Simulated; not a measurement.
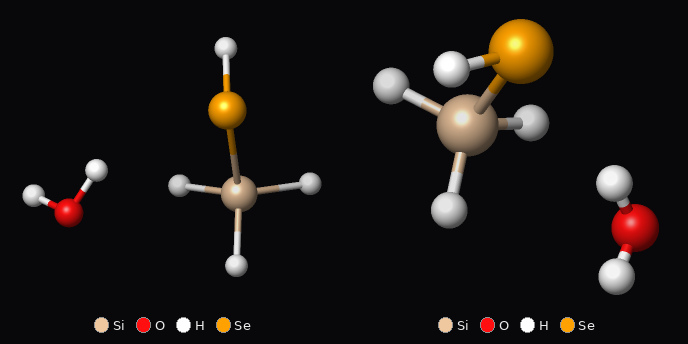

Two views of one molecule.

Computed geometry: PBE0-D4/def2-TZVP optimisation.

Describe the molecule.

The species is H₆OSeSi. Judged by distances it falls into 2 fragments: H4SeSi, H2O. The point group is C1. Coordination: 1 Si tetrahedral; 1 O bent; 1 Se bent.

Run time: the PBE0-D4/def2-TZVP run behind this (9 atoms in its input) took 59 s (wall time) on 4 threads of Arm Neoverse V1. The host was shared, so the time is rough. The program was a development build.
